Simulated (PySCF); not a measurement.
**BCl2 (SMILES Cl[B]Cl): a chain of runs**

We compute a geometry optimisation (U-r2SCAN/6-311++G**), then a single-point energy (UB97-1-D3(0)/DZVP), then ionisation energies (EOM-CCSD/cc-pwCVDZ) of BCl2. The job is set up through a Python script.

The calculation is run with PySCF 2.14.0.

1 further run of the same task is left out (for a faulty analytic Hessian).

## 1. The system as given

The species is BCl2 (3 atoms), meant as a doublet with charge 0. As SMILES, `Cl[B]Cl`. All atoms were displaced at random from a relaxed shape. The run starts from this shape.

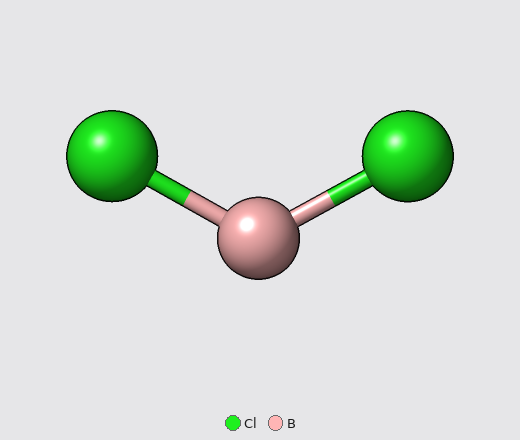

The structure, seen from a chosen angle (chlorine green, boron pink).

## 2. A geometry optimisation at U-r2SCAN/6-311++G(d,p) (density fitting with cc-pvdz-jkfit) (run 1)

File run.py:

```python
from pyscf import gto, dft
from pyscf.geomopt.geometric_solver import kernel as optimise

mol = gto.M(
    atom='''
Cl       0.417221      -1.634862       0.090690
B       -0.501029      -0.166533      -0.266156
Cl       0.030269       1.448419       0.306992
''',
    max_memory=1860,
    basis='6-311++g**',
    verbose=3,
    spin=1,
)

myscf = dft.UKS(mol)
myscf.xc = 'r2scan'
myscf = myscf.density_fit(auxbasis='cc-pvdz-jkfit')
myscf.max_cycle = 100
converged, mol_eq = optimise(myscf, maxsteps=100, convergence_set='GAU_TIGHT')
print('converged:', converged)
print(mol_eq.tostring())

myscf.reset(mol_eq)
mol = mol_eq
myscf.kernel()
etot = myscf.e_tot
print('Final energy', etot)
```

Run with:

```console
$ OMP_NUM_THREADS=1 python run.py
```

The program printed:

```text
convergence_set           GAU_TIGHT
maxiter                   100
----------------------------------------------------------
Custom engine selected.
Bonds will be generated from interatomic distances less than 1.20 times sum of covalent radii
9 internal coordinates being used (instead of 9 Cartesians)
Internal coordinate system (atoms numbered from 1):
Distance 1-2
Distance 2-3
Angle 1-2-3
Translation-X 1-3
Translation-Y 1-3
Translation-Z 1-3
Rotation-A 1-3
Rotation-B 1-3
Rotation-C 1-3
> ===== Optimization Info: ====
> Job type: Energy minimization
> Maximum number of optimization cycles: 100
> Initial / maximum trust radius (Angstrom): 0.100 / 0.300
> Convergence Criteria:
> Will converge when all 5 criteria are reached:
>  |Delta-E| < 1.00e-06
>  RMS-Grad  < 1.00e-05
>  Max-Grad  < 1.50e-05
>  RMS-Disp  < 4.00e-05
>  Max-Disp  < 6.00e-05
> === End Optimization Info ===

Geometry optimization cycle 1
Cartesian coordinates (Angstrom)
 Atom        New coordinates             dX        dY        dZ
  Cl   0.417221  -1.634862   0.090690    0.000000  0.000000  0.000000
   B  -0.501029  -0.166533  -0.266156    0.000000  0.000000  0.000000
  Cl   0.030269   1.448419   0.306992    0.000000  0.000000  0.000000

WARN: Mole.unit (angstrom) is changed to Bohr

WARN: HOMO -0.17545384407304 >= LUMO -0.175453844073046

converged SCF energy = -945.20190925414  <S^2> = 0.75477076  2S+1 = 2.0047651
--------------- DFUKS_Scanner gradients ---------------
         x                y                z
0 Cl     0.0089849011    -0.0120044541     0.0037961523
1 B    -0.0167686789    -0.0081701917    -0.0117230796
2 Cl     0.0079746915     0.0202093138     0.0080296176
----------------------------------------------
cycle 1: E = -945.201909254  dE = -945.202  norm(grad) = 0.035512
Step    0 : Gradient = 2.050e-02/2.316e-02 (rms/max) Energy = -945.2019092541
Hessian Eigenvalues: 5.00000e-02 5.00000e-02 5.00000e-02 ... 2.50000e-01 2.65858e-01 2.87913e-01

Geometry optimization cycle 2
Cartesian coordinates (Angstrom)
 Atom        New coordinates             dX        dY        dZ
  Cl   0.404696  -1.614467   0.087159   -0.012525  0.020395 -0.003531
   B  -0.485825  -0.159463  -0.255359    0.015204  0.007070  0.010797
  Cl   0.021529   1.419853   0.296465   -0.008740 -0.028566 -0.010527
converged SCF energy = -945.203832735474  <S^2> = 0.75444895  2S+1 = 2.004444
--------------- DFUKS_Scanner gradients ---------------
         x                y                z
0 Cl     0.0022806244    -0.0011916127     0.0012155117
1 B    -0.0048775620    -0.0031138771    -0.0035120449
2 Cl     0.0027844668     0.0043209572     0.0024007470
----------------------------------------------
cycle 2: E = -945.203832735  dE = -0.00192348  norm(grad) = 0.00927941
Step    1 : Displace = 2.561e-02/3.039e-02 (rms/max) Trust = 1.000e-01 (=) Grad = 5.357e-03/6.769e-03 (rms/max) E (change) = -945.2038327355 (-1.923e-03) Quality = 1.322
Hessian Eigenvalues: 4.99514e-02 5.00000e-02 5.00000e-02 ... 1.84170e-01 2.69117e-01 2.95135e-01

Geometry optimization cycle 3
Cartesian coordinates (Angstrom)
 Atom        New coordinates             dX        dY        dZ
  Cl   0.395338  -1.617548   0.082088   -0.009358 -0.003081 -0.005071
   B  -0.474851  -0.155323  -0.247683    0.010974  0.004139  0.007676
  Cl   0.011899   1.418113   0.289410   -0.009630 -0.001741 -0.007055
converged SCF energy = -945.204009970339  <S^2> = 0.75434369  2S+1 = 2.004339
--------------- DFUKS_Scanner gradients ---------------
         x                y                z
0 Cl    -0.0000453419     0.0006454089     0.0000390665
1 B     0.0002866797     0.0003185518     0.0002338916
2 Cl    -0.0000154187    -0.0009522731    -0.0001232924
----------------------------------------------
cycle 3: E = -945.20400997  dE = -0.000177235  norm(grad) = 0.00125728
Step    2 : Displace = 1.204e-02/1.699e-02 (rms/max) Trust = 1.414e-01 (+) Grad = 7.259e-04/9.603e-04 (rms/max) E (change) = -945.2040099703 (-1.772e-04) Quality = 1.118
Hessian Eigenvalues: 4.93369e-02 5.00000e-02 5.00000e-02 ... 1.85442e-01 2.74897e-01 3.03429e-01

Geometry optimization cycle 4
Cartesian coordinates (Angstrom)
 Atom        New coordinates             dX        dY        dZ
  Cl   0.392323  -1.620005   0.080504   -0.003014 -0.002457 -0.001584
   B  -0.476205  -0.155530  -0.248639   -0.001354 -0.000207 -0.000957
  Cl   0.009439   1.420421   0.287424   -0.002460  0.002308 -0.001986
converged SCF energy = -945.204010215586  <S^2> = 0.75435114  2S+1 = 2.0043464
--------------- DFUKS_Scanner gradients ---------------
         x                y                z
0 Cl     0.0000997339     0.0000329323     0.0000417804
1 B     0.0000780574     0.0000569474     0.0000645410
2 Cl     0.0000534384    -0.0000792833     0.0000480147
----------------------------------------------
cycle 4: E = -945.204010216  dE = -2.45246e-07  norm(grad) = 0.00019423
Step    3 : Displace = 2.039e-03/2.477e-03 (rms/max) Trust = 2.000e-01 (+) Grad = 1.121e-04/1.162e-04 (rms/max) E (change) = -945.2040102156 (-2.452e-07) Quality = 0.063
Hessian Eigenvalues: 3.21647e-02 4.99993e-02 5.00000e-02 ... 1.85451e-01 2.77565e-01 3.44553e-01

Geometry optimization cycle 5
Cartesian coordinates (Angstrom)
 Atom        New coordinates             dX        dY        dZ
  Cl   0.387460  -1.621202   0.078334   -0.004863 -0.001196 -0.002170
   B  -0.479648  -0.155653  -0.250962   -0.003443 -0.000122 -0.002322
  Cl   0.006034   1.421189   0.284114   -0.003405  0.000768 -0.003310
converged SCF energy = -945.204009131863  <S^2> = 0.75435286  2S+1 = 2.0043481
--------------- DFUKS_Scanner gradients ---------------
         x                y                z
0 Cl     0.0001183176    -0.0001499144     0.0000284277
1 B     0.0000552167    -0.0000489047     0.0000347847
2 Cl     0.0000600794     0.0002088553     0.0000936472
----------------------------------------------
cycle 5: E = -945.204009132  dE = 1.08372e-06  norm(grad) = 0.00031612
Step    4 : Displace = 7.912e-04/9.260e-04 (rms/max) Trust = 1.020e-03 (-) Grad = 1.825e-04/2.366e-04 (rms/max) E (change) = -945.2040091319 (+1.084e-06) Quality = -0.795
Hessian Eigenvalues: 4.48790e-03 4.99996e-02 5.00000e-02 ... 1.87091e-01 2.83992e-01 6.05988e-01

Geometry optimization cycle 6
Cartesian coordinates (Angstrom)
 Atom        New coordinates             dX        dY        dZ
  Cl   0.380074  -1.622180   0.075137   -0.007386 -0.000978 -0.003198
   B  -0.485490  -0.155795  -0.254884   -0.005842 -0.000142 -0.003923
  Cl   0.001054   1.421479   0.279066   -0.004981  0.000291 -0.005048
converged SCF energy = -945.204008346824  <S^2> = 0.75435365  2S+1 = 2.0043489
--------------- DFUKS_Scanner gradients ---------------
         x                y                z
0 Cl     0.0001193818    -0.0002288023     0.0000199645
1 B     0.0000482724    -0.0001247922     0.0000196054
2 Cl     0.0000671116     0.0003632993     0.0001190735
----------------------------------------------
cycle 6: E = -945.204008347  dE = 7.8504e-07  norm(grad) = 0.000485755
Step    5 : Displace = 3.952e-04/4.692e-04 (rms/max) Trust = 3.956e-04 (-) Grad = 2.805e-04/3.882e-04 (rms/max) E (change) = -945.2040083468 (+7.850e-07) Quality = -0.246
Hessian Eigenvalues: 5.21305e-04 4.99996e-02 5.00000e-02 ... 1.86620e-01 2.87067e-01 7.81414e-01

Geometry optimization cycle 7
Cartesian coordinates (Angstrom)
 Atom        New coordinates             dX        dY        dZ
  Cl   0.364359  -1.623601   0.068381   -0.015715 -0.001421 -0.006756
   B  -0.498423  -0.156052  -0.263560   -0.012933 -0.000258 -0.008675
  Cl  -0.009415   1.421399   0.268314   -0.010469 -0.000080 -0.010752
converged SCF energy = -945.204007899328  <S^2> = 0.75435405  2S+1 = 2.0043493
--------------- DFUKS_Scanner gradients ---------------
         x                y                z
0 Cl     0.0001044265    -0.0002457127     0.0000127590
1 B     0.0000508965    -0.0002128164     0.0000092609
2 Cl     0.0000800313     0.0004682801     0.0001387072
----------------------------------------------
cycle 7: E = -945.204007899  dE = 4.47496e-07  norm(grad) = 0.000603606
Step    6 : Displace = 2.090e-04/2.591e-04 (rms/max) Trust = 1.976e-04 (-) Grad = 3.485e-04/4.949e-04 (rms/max) E (change) = -945.2040078993 (+4.475e-07) Quality = -0.056
Poor-quality step dominated by net translation/rotation detected; will project out net forces and torques past this point.
Hessian Eigenvalues: 3.03271e-05 4.99996e-02 5.00000e-02 ... 1.83626e-01 2.95058e-01 7.54688e-01

Geometry optimization cycle 8
Cartesian coordinates (Angstrom)
 Atom        New coordinates             dX        dY        dZ
  Cl   0.363192  -1.623246   0.067970   -0.001167  0.000354 -0.000410
   B  -0.499670  -0.156090  -0.264388   -0.001247 -0.000037 -0.000828
  Cl  -0.010058   1.420951   0.267511   -0.000642 -0.000448 -0.000803
converged SCF energy = -945.204008861335  <S^2> = 0.7543529  2S+1 = 2.0043482
--------------- DFUKS_Scanner gradients ---------------
         x                y                z
0 Cl     0.0000752189    -0.0001184559     0.0000127032
1 B     0.0000744223    -0.0002175740     0.0000234431
2 Cl     0.0000845281     0.0003459345     0.0001237292
----------------------------------------------
cycle 8: E = -945.204008861  dE = -9.62008e-07  norm(grad) = 0.000464115
Step    7 : Displace = 4.086e-04/4.647e-04 (rms/max) Trust = 9.880e-05 (-) Grad = 2.510e-04/3.507e-04 (rms/max) E (change) = -945.2040088613 (-9.620e-07) Quality = 0.972
Hessian Eigenvalues: 2.27982e-04 4.99983e-02 4.99998e-02 ... 1.49576e-01 1.98763e-01 3.33619e-01

Geometry optimization cycle 9
Cartesian coordinates (Angstrom)
 Atom        New coordinates             dX        dY        dZ
  Cl   0.363224  -1.623104   0.068010    0.000032  0.000143  0.000040
   B  -0.499738  -0.156070  -0.264426   -0.000067  0.000020 -0.000039
  Cl  -0.010004   1.420789   0.267523    0.000054 -0.000161  0.000012
converged SCF energy = -945.20400918152  <S^2> = 0.75435256  2S+1 = 2.0043478
--------------- DFUKS_Scanner gradients ---------------
         x                y                z
0 Cl     0.0000712183    -0.0000858852     0.0000147677
1 B     0.0000823235    -0.0001912092     0.0000321767
2 Cl     0.0000801984     0.0002870568     0.0001126231
----------------------------------------------
cycle 9: E = -945.204009182  dE = -3.20184e-07  norm(grad) = 0.000398192
Step    8 : Displace = 1.394e-04/1.695e-04 (rms/max) Trust = 1.397e-04 (+) Grad = 2.099e-04/2.906e-04 (rms/max) E (change) = -945.2040091815 (-3.202e-07) Quality = 2.283
Hessian Eigenvalues: 5.65078e-04 4.99993e-02 4.99999e-02 ... 1.79189e-01 2.37005e-01 3.05008e-01

Geometry optimization cycle 10
Cartesian coordinates (Angstrom)
 Atom        New coordinates             dX        dY        dZ
  Cl   0.363264  -1.622913   0.068063    0.000040  0.000191  0.000053
   B  -0.499851  -0.156030  -0.264492   -0.000114  0.000040 -0.000065
  Cl  -0.009938   1.420558   0.267530    0.000066 -0.000231  0.000007
converged SCF energy = -945.204009575883  <S^2> = 0.75435201  2S+1 = 2.0043473
--------------- DFUKS_Scanner gradients ---------------
         x                y                z
0 Cl     0.0000713167    -0.0000493804     0.0000199585
1 B     0.0000888769    -0.0001400105     0.0000435906
2 Cl     0.0000729266     0.0001994501     0.0000955872
----------------------------------------------
cycle 10: E = -945.204009576  dE = -3.94364e-07  norm(grad) = 0.00030259
Step    9 : Displace = 1.978e-04/2.423e-04 (rms/max) Trust = 1.976e-04 (+) Grad = 1.472e-04/2.011e-04 (rms/max) E (change) = -945.2040095759 (-3.944e-07) Quality = 2.680
Hessian Eigenvalues: 5.67403e-04 4.99991e-02 4.99999e-02 ... 1.77801e-01 2.38022e-01 3.07234e-01

Geometry optimization cycle 11
Cartesian coordinates (Angstrom)
 Atom        New coordinates             dX        dY        dZ
  Cl   0.363324  -1.622677   0.068134    0.000060  0.000236  0.000071
   B  -0.500010  -0.155976  -0.264582   -0.000159  0.000054 -0.000091
  Cl  -0.009849   1.420268   0.267542    0.000088 -0.000290  0.000012
converged SCF energy = -945.204009964751  <S^2> = 0.75435146  2S+1 = 2.0043467
--------------- DFUKS_Scanner gradients ---------------
         x                y                z
0 Cl     0.0000768099    -0.0000107474     0.0000288178
1 B     0.0000898543    -0.0000710711     0.0000540346
2 Cl     0.0000656279     0.0000920033     0.0000757004
----------------------------------------------
cycle 11: E = -945.204009965  dE = -3.88868e-07  norm(grad) = 0.000203452
Step   10 : Displace = 2.533e-04/3.060e-04 (rms/max) Trust = 2.795e-04 (+) Grad = 7.000e-05/9.165e-05 (rms/max) E (change) = -945.2040099648 (-3.889e-07) Quality = 3.465
Hessian Eigenvalues: 5.67748e-04 4.99980e-02 4.99999e-02 ... 1.77798e-01 2.34758e-01 3.11545e-01

Geometry optimization cycle 12
Cartesian coordinates (Angstrom)
 Atom        New coordinates             dX        dY        dZ
  Cl   0.361500  -1.623173   0.067232   -0.001824 -0.000495 -0.000902
   B  -0.501532  -0.155550  -0.265542   -0.001522  0.000425 -0.000959
  Cl  -0.011346   1.420081   0.266128   -0.001496 -0.000187 -0.001415
converged SCF energy = -945.204009746319  <S^2> = 0.75435108  2S+1 = 2.0043464
--------------- DFUKS_Scanner gradients ---------------
         x                y                z
0 Cl     0.0001917670    -0.0002404140     0.0000689952
1 B     0.0000659078     0.0003908210     0.0001048197
2 Cl    -0.0000253117    -0.0001399029    -0.0000143368
----------------------------------------------
cycle 12: E = -945.204009746  dE = 2.18432e-07  norm(grad) = 0.000536493
Step   11 : Displace = 3.745e-04/4.932e-04 (rms/max) Trust = 3.952e-04 (+) Grad = 2.936e-04/3.921e-04 (rms/max) E (change) = -945.2040097463 (+2.184e-07) Quality = -5.318
Not rejecting step - energy change meets convergence criteria
Hessian Eigenvalues: 1.42165e-02 4.60645e-02 4.99999e-02 ... 5.19251e-02 2.29072e-01 4.31686e-01

Geometry optimization cycle 13
Cartesian coordinates (Angstrom)
 Atom        New coordinates             dX        dY        dZ
  Cl   0.361582  -1.622958   0.067302    0.000082  0.000215  0.000070
   B  -0.501588  -0.155668  -0.265590   -0.000056 -0.000118 -0.000048
  Cl  -0.011201   1.419992   0.266222    0.000144 -0.000089  0.000094
converged SCF energy = -945.204009988633  <S^2> = 0.75435106  2S+1 = 2.0043463
--------------- DFUKS_Scanner gradients ---------------
         x                y                z
0 Cl     0.0001631608    -0.0001579856     0.0000626128
1 B     0.0000676726     0.0002833733     0.0000906291
2 Cl     0.0000011064    -0.0001149111     0.0000056987
----------------------------------------------
cycle 13: E = -945.204009989  dE = -2.42314e-07  norm(grad) = 0.000402285
Step   12 : Displace = 1.828e-04/2.132e-04 (rms/max) Trust = 1.872e-04 (-) Grad = 2.108e-04/2.837e-04 (rms/max) E (change) = -945.2040099886 (-2.423e-07) Quality = 1.731
Hessian Eigenvalues: 1.85430e-02 4.57027e-02 4.99999e-02 ... 5.17358e-02 1.94345e-01 2.61787e-01

Geometry optimization cycle 14
Cartesian coordinates (Angstrom)
 Atom        New coordinates             dX        dY        dZ
  Cl   0.361458  -1.622880   0.067239   -0.000125  0.000077 -0.000064
   B  -0.501562  -0.156005  -0.265624    0.000026 -0.000337 -0.000034
  Cl  -0.011174   1.420246   0.266271    0.000027  0.000254  0.000049
converged SCF energy = -945.204009936714  <S^2> = 0.75435158  2S+1 = 2.0043469
--------------- DFUKS_Scanner gradients ---------------
         x                y                z
0 Cl     0.0000785463    -0.0000236182     0.0000284912
1 B     0.0000916869    -0.0000636458     0.0000562891
2 Cl     0.0000622163     0.0000975039     0.0000740584
----------------------------------------------
cycle 14: E = -945.204009937  dE = 5.19192e-08  norm(grad) = 0.000205006
Step   13 : Displace = 2.619e-04/3.428e-04 (rms/max) Trust = 2.648e-04 (+) Grad = 7.132e-05/9.676e-05 (rms/max) E (change) = -945.2040099367 (+5.192e-08) Quality = -0.287
Hessian Eigenvalues: 1.94633e-02 4.95903e-02 4.99999e-02 ... 7.89834e-02 2.09711e-01 2.45595e-01

Geometry optimization cycle 15
Cartesian coordinates (Angstrom)
 Atom        New coordinates             dX        dY        dZ
  Cl   0.361500  -1.622743   0.067283    0.000042  0.000138  0.000045
   B  -0.501654  -0.155992  -0.265678   -0.000091  0.000013 -0.000054
  Cl  -0.011113   1.420096   0.266288    0.000061 -0.000150  0.000017
converged SCF energy = -945.204010096237  <S^2> = 0.75435133  2S+1 = 2.0043466
--------------- DFUKS_Scanner gradients ---------------
         x                y                z
0 Cl     0.0000799779     0.0000019370     0.0000329590
1 B     0.0000892731    -0.0000417212     0.0000578980
2 Cl     0.0000627291     0.0000500865     0.0000676179
----------------------------------------------
cycle 15: E = -945.204010096  dE = -1.59523e-07  norm(grad) = 0.000177665
Step   14 : Displace = 1.423e-04/1.631e-04 (rms/max) Trust = 1.310e-04 (-) Grad = 3.995e-05/4.891e-05 (rms/max) E (change) = -945.2040100962 (-1.595e-07) Quality = 4.341
Hessian Eigenvalues: 2.01083e-02 4.98557e-02 4.99999e-02 ... 1.52769e-01 1.98424e-01 2.88405e-01

Geometry optimization cycle 16
Cartesian coordinates (Angstrom)
 Atom        New coordinates             dX        dY        dZ
  Cl   0.361535  -1.622638   0.067322    0.000035  0.000105  0.000038
   B  -0.501777  -0.155957  -0.265745   -0.000123  0.000035 -0.000067
  Cl  -0.011084   1.419953   0.266277    0.000029 -0.000143 -0.000011
converged SCF energy = -945.204010185479  <S^2> = 0.75435128  2S+1 = 2.0043466
--------------- DFUKS_Scanner gradients ---------------
         x                y                z
0 Cl     0.0000934357     0.0000053976     0.0000418431
1 B     0.0000769876     0.0000061167     0.0000570093
2 Cl     0.0000610679    -0.0000011370     0.0000592660
----------------------------------------------
cycle 16: E = -945.204010185  dE = -8.92426e-08  norm(grad) = 0.000164219
Step   15 : Displace = 1.342e-04/1.550e-04 (rms/max) Trust = 1.852e-04 (+) Grad = 3.699e-06/5.107e-06 (rms/max) E (change) = -945.2040101855 (-8.924e-08) Quality = 8.050
Hessian Eigenvalues: 2.01340e-02 4.95996e-02 4.99999e-02 ... 1.52399e-01 1.99163e-01 2.90955e-01

Geometry optimization cycle 17
Cartesian coordinates (Angstrom)
 Atom        New coordinates             dX        dY        dZ
  Cl   0.361554  -1.622627   0.067331    0.000019  0.000011  0.000009
   B  -0.501782  -0.155967  -0.265744   -0.000005 -0.000010  0.000002
  Cl  -0.011083   1.419953   0.266276    0.000001  0.000000 -0.000001
converged SCF energy = -945.204010177729  <S^2> = 0.75435156  2S+1 = 2.0043468
--------------- DFUKS_Scanner gradients ---------------
         x                y                z
0 Cl     0.0000958943     0.0000029427     0.0000430357
1 B     0.0000734220     0.0000108155     0.0000554040
2 Cl     0.0000621613    -0.0000033510     0.0000596459
----------------------------------------------
cycle 17: E = -945.204010178  dE = 7.75015e-09  norm(grad) = 0.00016452
Step   16 : Displace = 8.942e-06/1.144e-05 (rms/max) Trust = 2.619e-04 (+) Grad = 6.776e-06/9.290e-06 (rms/max) E (change) = -945.2040101777 (+7.750e-09) Quality = -92.701
Hessian Eigenvalues: 2.01340e-02 4.95996e-02 4.99999e-02 ... 1.52399e-01 1.99163e-01 2.90955e-01
Converged! =D

converged: True
Cl          0.36155397       -1.62262680        0.06733092
B          -0.50178214       -0.15596705       -0.26574352
Cl         -0.01108299        1.41995308        0.26627587

WARN: HOMO -0.168498361848966 >= LUMO -0.168498361848969

converged SCF energy = -945.204010178484  <S^2> = 0.75435126  2S+1 = 2.0043465
Final energy -945.2040101784844
```

Wall time 1.9 min (1 thread of Intel Xeon at 2.60GHz (Ice Lake), shared host); peak memory 0.64 GiB.

Step by step:

```
step  energy from the first frame kept (eV)  largest force (eV/Å)
   0                                 0.0000                1.1910
   1                                -0.0523                0.3481
   2                                -0.0572                0.0494
   3                                -0.0572                0.0060
   4                                -0.0571                0.0122
   5                                -0.0571                0.0200
   6                                -0.0571                0.0254
   7                                -0.0571                0.0194
   8                                -0.0571                0.0164
   9                                -0.0572                0.0120
  10                                -0.0572                0.0070
  11                                -0.0572                0.0211
  12                                -0.0572                0.0157
  13                                -0.0572                0.0071
  14                                -0.0572                0.0059
  15                                -0.0572                0.0053
  16                                -0.0572                0.0054
```

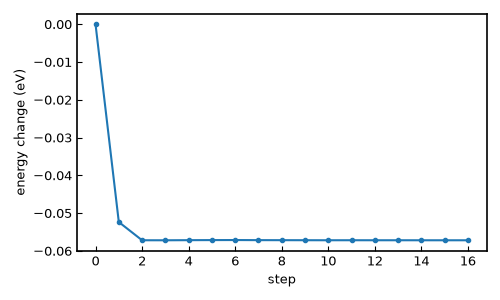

Energy along the run.

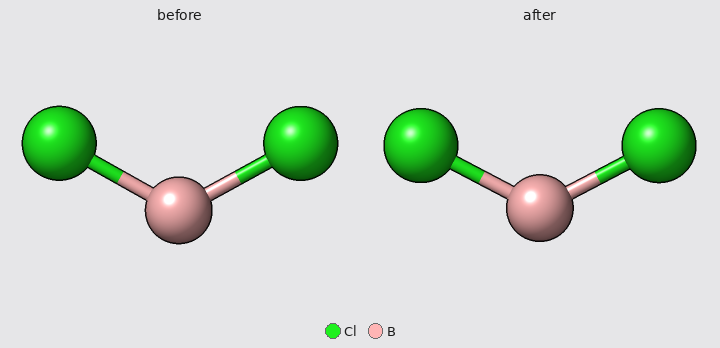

Before and after, at one scale.

After the run. Bond lengths: Cl1–B2 1.734 Å, B2–Cl3 1.734 Å. Angles: Cl1–B2–Cl3 124.7°.

[end of part 1 of 2]
